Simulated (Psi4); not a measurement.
# Run report: S2, geometry relaxation (part 1 of 4)

- system: S2 (sulfur dimer), multiplicity 3
- method: B3LYP/6-31G*, UKS (Psi4 1.11)

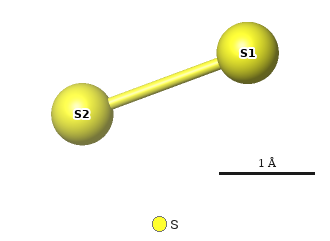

**Figure 1.** The structure as given in the input (ball-and-stick view, seen at an oblique angle; atoms are numbered from 1 in the order of the input). Bond lengths as drawn: S–S 1.89 Å.

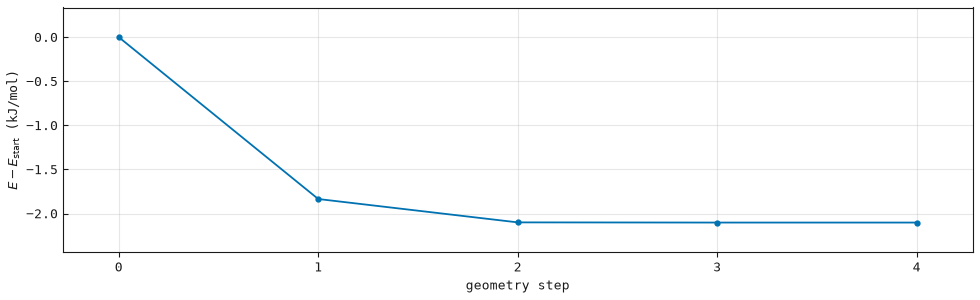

**Figure 2.** Progress of the relaxation, step by step (steps are counted from 0).

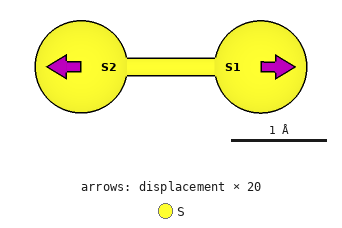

**Figure 3.** The starting structure with the displacements as pink arrows, magnified 20 times (ball-and-stick view, seen at a tilt). The two geometries are laid on each other by the best rigid fit. The largest moves after the best rigid fit, 0.019 Å, are those of S1 and S2. Distances before and after: S1–S2 1.889 → 1.927 Å. After 4 geometry steps the energy has fallen by 2.10 kJ/mol. The largest force component goes from 1.2 to 0.00027 eV/Å. (Atoms are counted from 1 in the order of the input.)

The input that produced these results follows, with the program's output.

**Input file (calc.in)**
```
memory 1600 mb

molecule {
  0 3
  S      0.000000     0.000000     0.000000
  S      0.000000     0.000000     1.889200
  symmetry c1
}

set reference uks
set puream true
set scf_type pk
set dft_radial_points 75
set dft_spherical_points 302
set g_convergence gau_tight
set geom_maxiter 50
set maxiter 150

optimize("b3lyp/6-31G*")
```

Launch command:
```bash
psi4 -i calc.in -o calc.out -n 1
```

**What the program printed**
```
Psi4 1.11 release

gradient() will perform analytic gradient computation.

   => Loading Basis Set <=

    Name: 6-31G*
    Role: ORBITAL
    Keyword: BASIS

         ---------------------------------------------------------
                                   SCF
                              UKS Reference
                        1 Threads,   1525 MiB Core
         ---------------------------------------------------------

  ==> Geometry <==

    Molecular point group: c1
    Full point group: D_inf_h

    Geometry (in Angstrom), charge = 0, multiplicity = 3:

       Center              X                  Y                   Z               Mass
    ------------   -----------------  -----------------  -----------------  -----------------
         S            0.000000000000     0.000000000000    -0.944600000000    31.972071174400
         S            0.000000000000     0.000000000000     0.944600000000    31.972071174400

  Running in c1 symmetry.

  Rotational constants: A = ************  B =      0.29546  C =      0.29546 [cm^-1]
  Rotational constants: A = ************  B =   8857.69149  C =   8857.69149 [MHz]
  Nuclear repulsion =   71.707265472962106

  Charge       = 0
  Multiplicity = 3
  Electrons    = 32
  Nalpha       = 17
  Nbeta        = 15

  ==> Algorithm <==

  SCF Algorithm Type is PK.
  DIIS enabled.
  MOM disabled.
  Fractional occupation disabled.
  Guess Type is SAD.
  Energy threshold   = 1.00e-08
  Density threshold  = 1.00e-08
  Integral threshold = 1.00e-12

  ==> Primary Basis <==

  Basis Set: 6-31G*
    Blend: 6-31G*
    Number of shells: 16
    Number of basis functions: 36
    Number of Cartesian functions: 38
    Spherical Harmonics?: true
    Max angular momentum: 2

  ==> DFT Potential <==

   => LibXC <=

    Version 7.1.2

   => Composite Functional: B3LYP <=

    B3LYP Hyb-GGA Exchange-Correlation Functional

    Deriv               =              1
    GGA                 =           TRUE
    Meta                =          FALSE

    Exchange Hybrid     =           TRUE
    MP2 Hybrid          =          FALSE

   => Exchange Functionals <=

    0.0800   Slater exchange
    0.7200         Becke 88

   => Exact (HF) Exchange <=

    0.2000               HF

   => Correlation Functionals <=

    0.1900   Vosko, Wilk & Nusair (VWN5_RPA)
    0.8100   Lee, Yang & Parr

   => LibXC Density Thresholds  <==

    XC_HYB_GGA_XC_B3LYP:  1.00E-15

   => Molecular Quadrature <=

    Radial Scheme          =       TREUTLER
    Pruning Scheme         =           NONE
    Nuclear Scheme         =       TREUTLER

    Blocking Scheme        =         OCTREE
    BS radius alpha        =              1
    Pruning alpha          =              1
    Radial Points          =             75
    Spherical Points       =            302
    Total Points           =          40832
    Total Blocks           =            368
    Max Points             =            255
    Max Functions          =             35
    Weights Tolerance      =       1.00E-15

  ==> Integral Setup <==

  Using in-core PK algorithm.
   Calculation information:
      Number of atoms:                   2
      Number of AO shells:              16
      Number of primitives:             54
      Number of atomic orbitals:        38
      Number of basis functions:        36

      Integral cutoff                 1.00e-12
      Number of threads:                 1

  Performing in-core PK
  Using 444222 doubles for integral storage.
  We computed 9064 shell quartets total.
  Whereas there are 9316 unique shell quartets.

  ==> DiskJK: Disk-Based J/K Matrices <==

    J tasked:                  Yes
    K tasked:                  Yes
    wK tasked:                  No
    Memory [MiB]:             1105
    Schwarz Cutoff:          1E-12

  Cached 100.0% of DFT collocation blocks in 0.038 [GiB].

  Minimum eigenvalue in the overlap matrix is 1.9101160990E-02.
  Reciprocal condition number of the overlap matrix is 5.9485941680E-03.
    Using symmetric orthogonalization.

  ==> Pre-Iterations <==

  SCF Guess: Superposition of Atomic Densities via on-the-fly atomic UHF (no occupation information).

   -------------------------
    Irrep   Nso     Nmo
   -------------------------
     A         36      36
   -------------------------
    Total      36      36
   -------------------------

  ==> Iterations <==

                        Total Energy        Delta E     RMS |[F,P]|

   @UKS iter SAD:  -796.20005252416763   -7.96200e+02   0.00000e+00
   @UKS iter   1:  -796.33567082836009   -1.35618e-01   4.56861e-03 ADIIS/DIIS
   @UKS iter   2:  -796.34736810014169   -1.16973e-02   3.11569e-03 ADIIS/DIIS
   @UKS iter   3:  -796.35596935878550   -8.60126e-03   4.10729e-04 ADIIS/DIIS
   @UKS iter   4:  -796.35610149830120   -1.32140e-04   6.18704e-05 DIIS
   @UKS iter   5:  -796.35610587328938   -4.37499e-06   3.66760e-06 DIIS
   @UKS iter   6:  -796.35610589961050   -2.63211e-08   6.48217e-07 DIIS
   @UKS iter   7:  -796.35610590043780   -8.27299e-10   8.13793e-08 DIIS
   @UKS iter   8:  -796.35610590044962   -1.18234e-11   5.79126e-09 DIIS
  Energy and wave function converged.

  ==> Post-Iterations <==

   Electrons on quadrature grid:
      Nalpha   =   17.0000005601 ; deviation = 5.601e-07
      Nbeta    =   15.0000002435 ; deviation = 2.435e-07
      Ntotal   =   32.0000008036 ; deviation = 8.036e-07

   @Spin Contamination Metric:   4.693073022E-03
   @S^2 Expected:                2.000000000E+00
   @S^2 Observed:                2.004693073E+00
   @S   Expected:                1.000000000E+00
   @S   Observed:                1.000000000E+00

    Orbital Energies [Eh]
    ---------------------

    Alpha Occupied:

       1A    -88.912327     2A    -88.912268     3A     -7.990402
       4A     -7.990359     5A     -5.951890     6A     -5.951134
       7A     -5.951085     8A     -5.951085     9A     -5.951072
      10A     -5.951072    11A     -0.854803    12A     -0.635354
      13A     -0.405899    14A     -0.384910    15A     -0.384910
      16A     -0.248920    17A     -0.248920

    Alpha Virtual:

      18A     -0.008059    19A      0.212126    20A      0.275912
      21A      0.323206    22A      0.323206    23A      0.327657
      24A      0.371741    25A      0.371741    26A      0.481337
      27A      0.554827    28A      0.554827    29A      0.677311
      30A      0.677313    31A      0.743412    32A      0.743415
      33A      0.766816    34A      0.941640    35A      0.941640
      36A      1.289006

    Beta Occupied:

       1A    -88.906182     2A    -88.906124     3A     -7.984442
       4A     -7.984376     5A     -5.948591     6A     -5.947823
       7A     -5.939308     8A     -5.939308     9A     -5.939285
      10A     -5.939285    11A     -0.826214    12A     -0.580630
      13A     -0.382191    14A     -0.333821    15A     -0.333821

    Beta Virtual:

      16A     -0.141496    17A     -0.141496    18A      0.010621
      19A      0.218535    20A      0.290290    21A      0.340050
      22A      0.342228    23A      0.342228    24A      0.396797
      25A      0.396797    26A      0.497600    27A      0.588936
      28A      0.588936    29A      0.733788    30A      0.733790
      31A      0.789182    32A      0.804065    33A      0.804066
      34A      0.973650    35A      0.973650    36A      1.309838

    Final Occupation by Irrep:
              A
    DOCC [    15 ]
    SOCC [     2 ]
    NA   [    17 ]
    NB   [    15 ]

  @UKS Final Energy:  -796.35610590044962

   => Energetics <=

    Nuclear Repulsion Energy =             71.7072654729621064
    One-Electron Energy =               -1242.1235793847990863
    Two-Electron Energy =                 415.4536399327963068
    DFT Exchange-Correlation Energy =     -41.3934319214087765
    Empirical Dispersion Energy =           0.0000000000000000
    VV10 Nonlocal Energy =                  0.0000000000000000
    Total Energy =                       -796.3561059004496201

  UHF NO Occupations:
  HONO-2 :   15  A 1.9992471
  HONO-1 :   16  A 1.0000000
  HONO-0 :   17  A 1.0000000
  LUNO+0 :   18  A 0.0007529
  LUNO+1 :   19  A 0.0007529
  LUNO+2 :   20  A 0.0005081
  LUNO+3 :   21  A 0.0003252

Computation Completed

Properties will be evaluated at   0.000000,   0.000000,   0.000000 [a0]

Properties computed using the SCF density matrix

 Multipole Moments:

 ------------------------------------------------------------------------------------
     Multipole            Electronic (a.u.)      Nuclear  (a.u.)        Total (a.u.)
 ------------------------------------------------------------------------------------

 L = 1.  Multiply by 2.5417464519 to convert [e a0] to [Debye]
 Dipole X            :         -0.0000000            0.0000000           -0.0000000
 Dipole Y            :          0.0000000            0.0000000            0.0000000
 Dipole Z            :          0.0000000            0.0000000            0.0000000
 Magnitude           :                                                    0.0000000

 ------------------------------------------------------------------------------------

	total time  =          1 seconds =       0.02 minutes

         ------------------------------------------------------------
                                   SCF GRAD
         ------------------------------------------------------------

  ==> Geometry <==

    Molecular point group: c1
    Full point group: D_inf_h

    Geometry (in Angstrom), charge = 0, multiplicity = 3:

       Center              X                  Y                   Z               Mass
    ------------   -----------------  -----------------  -----------------  -----------------
         S            0.000000000000     0.000000000000    -0.944600000000    31.972071174400
         S            0.000000000000     0.000000000000     0.944600000000    31.972071174400

  Nuclear repulsion =   71.707265472962106

  ==> Basis Set <==

  Basis Set: 6-31G*
    Blend: 6-31G*
    Number of shells: 16
    Number of basis functions: 36
    Number of Cartesian functions: 38
    Spherical Harmonics?: true
    Max angular momentum: 2

  ==> DirectJKGrad: Integral-Direct SCF Gradients <==

    Gradient:                    1
    J tasked:                  Yes
    K tasked:                  Yes
    wK tasked:                  No
    Integrals threads:           1
    Schwarz Cutoff:          1E-12

   => Molecular Quadrature <=

    Radial Scheme          =       TREUTLER
    Pruning Scheme         =           NONE
    Nuclear Scheme         =       TREUTLER

    Blocking Scheme        =         OCTREE
    BS radius alpha        =              1
    Pruning alpha          =              1
    Radial Points          =             75
    Spherical Points       =            302
    Total Points           =          40832
    Total Blocks           =            368
    Max Points             =            255
    Max Functions          =             35
    Weights Tolerance      =       1.00E-15

  -Total Gradient:
     Atom            X                  Y                   Z
    ------   -----------------  -----------------  -----------------
       1        0.000000000000     0.000000000000     0.023214059629
       2       -0.000000000000     0.000000000000    -0.023214059629

	total time  =          0 seconds =       0.00 minutes

    			-----------------------------------------

    			 OPTKING 3.0: for geometry optimizations

    			        with contributions from

    			-----------------------------------------

	                            ===> Fragment 1 <==

	 Z (Atomic Numbers)          Masses                          Geom
	      16.000000            31.972071          0.00000000  0.00000000 -1.78503530
	      16.000000            31.972071          0.00000000  0.00000000  1.78503530

	 - Coordinate -           - BOHR/RAD -       - ANG/DEG -
	 R(1,2)           =         3.570071           1.889200

	        --- Internal Coordinate Step in ANG or DEG, aJ/ANG or AJ/DEG ---
	-------------------------------------------------------------------------------
	           Coordinate      Previous         Force          Change          New
	           ----------      --------        ------          ------        ------
	               R(1,2)       1.88920        0.19125        0.02396       1.91316
	-------------------------------------------------------------------------------

	                                 ==> Convergence Check <==

	Measures of convergence in internal coordinates in au.

	Criteria marked as inactive (o), active & met (*), and active & unmet ( ).

	----------------------------------------------------------------------------------------------~
	   Step    Total Energy     Delta E     Max Force     RMS Force      Max Disp      RMS Disp   ~
	----------------------------------------------------------------------------------------------~
	  Convergence Criteria              o    1.50e-05 *    1.00e-05 *    6.00e-05 *    4.00e-05 *~
	----------------------------------------------------------------------------------------------~
	     1    -796.35610590   -7.96e+02 o    2.32e-02      2.32e-02      4.53e-02      4.53e-02    ~
	----------------------------------------------------------------------------------------------

Next Geometry in Ang
	Fragment 1 (Ang)

	    S   0.0000000000   0.0000000000  -0.9565798929
	    S   0.0000000000   0.0000000000   0.9565798929

    Structure for next step:
    Molecular point group: c1
    Full point group: D_inf_h

    Geometry (in Angstrom), charge = 0, multiplicity = 3:

    S            0.000000000000     0.000000000000    -0.956579892918
    S            0.000000000000     0.000000000000     0.956579892918

gradient() will perform analytic gradient computation.

  ==> Geometry <==

    Molecular point group: c1
    Full point group: D_inf_h

    Geometry (in Angstrom), charge = 0, multiplicity = 3:

       Center              X                  Y                   Z               Mass
    ------------   -----------------  -----------------  -----------------  -----------------
         S            0.000000000000     0.000000000000    -0.956579892918    31.972071174400
         S            0.000000000000     0.000000000000     0.956579892918    31.972071174400

  Running in c1 symmetry.

  Rotational constants: A = ************  B =      0.28811  C =      0.28811 [cm^-1]
  Rotational constants: A = ************  B =   8637.21911  C =   8637.21911 [MHz]
  Nuclear repulsion =   70.809227192867098

  Charge       = 0
  Multiplicity = 3
  Electrons    = 32
  Nalpha       = 17
  Nbeta        = 15

  ==> Algorithm <==

  SCF Algorithm Type is PK.
  DIIS enabled.
  MOM disabled.
  Fractional occupation disabled.
  Guess Type is READ.
  Energy threshold   = 1.00e-08
  Density threshold  = 1.00e-08
  Integral threshold = 1.00e-12

   => Loading Basis Set <=

    Name: 6-31G*
    Role: ORBITAL
    Keyword: BASIS

  Reading orbitals from file scr/calc.default.11533.180.npy, no projection.

  ==> Integral Setup <==
```

The Psi4 run behind this (2 atoms in its input) took 6 s (wall time) on one thread of AMD EPYC 9R45 (Zen 5). The host was shared with other jobs, which can slow a run.
